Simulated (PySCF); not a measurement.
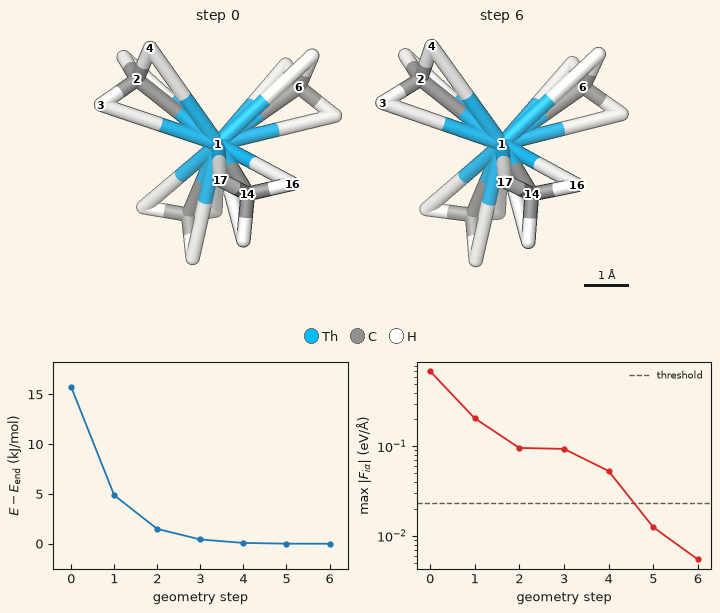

First and last geometry of a relaxation of C₄H₁₂Th, with the history of the run. A stick model, seen from a free direction.

All numbers below come from PySCF, RKS TPSS, Th Stuttgart RSC 1997 with ECP60, C def2-SVP, H def2-SVP; non-relativistic Hamiltonian with scalar-relativistic core potentials; density fitting. Settings: symmetry kept (D2d).

> Did the run converge, and what did it change?

It converged. The largest moves after the best rigid fit, 0.078 Å, are those of H atoms. Largest moves by element: H 0.078 Å, C 0.012 Å, Th 0.005 Å. Some distances before and after: H–Th 3.001 → 3.076 Å, C–H 1.090 → 1.113 Å, C–Th 2.457 → 2.471 Å. Bond angles that change, for instance: Th–C–H 109.5° → 112.6°, H–C–H 109.5° → 106.4°, Th–C–H 109.5° → 112.3°. After 6 geometry steps the energy has fallen by 15.8 kJ/mol. Largest force component: 0.69 eV/Å at the start, 0.0054 eV/Å at the end.

The PySCF run behind this (17 atoms in its input) took 1.7 min of wall time on 4 threads of Arm Neoverse V1. The host was shared with other jobs.
